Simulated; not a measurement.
# Work function of Ti₂CS₂ MXene monolayer

Ti₂CS₂ MXene monolayer between vacuum on both sides (LDA, 18 × 18 k-points in the plane). The curve is the electrostatic potential energy of an electron, averaged over planes parallel to the surface; zero is the Fermi level.

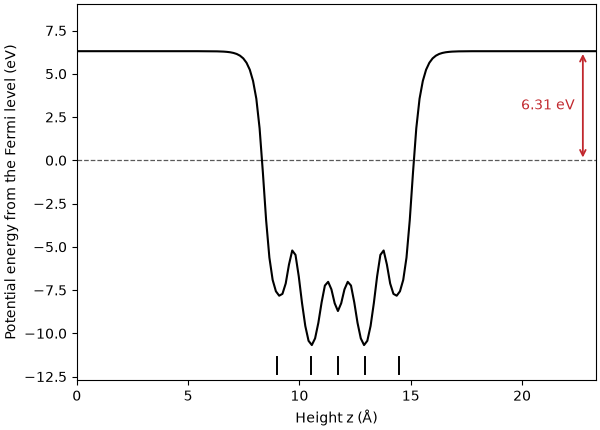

Away from the layers the potential is flat, and its height above the Fermi level is the work function: 6.31 eV on both faces. The ticks at the foot mark the five atomic layers, 5.5 Å from the first to the last. Near the atoms the curve depends on how their cores are smoothed; only its flat parts count here. Whether such a sheet can be made isn't tested here.

Unless a measurement is named, the values are calculated.

Run time: 15 s on 4 threads of Arm Neoverse V2, shared host (SCF, bands and DOS, LDA, Ti2CS2, 5 atoms, k-mesh 18×18×1, cutoff 420 eV).
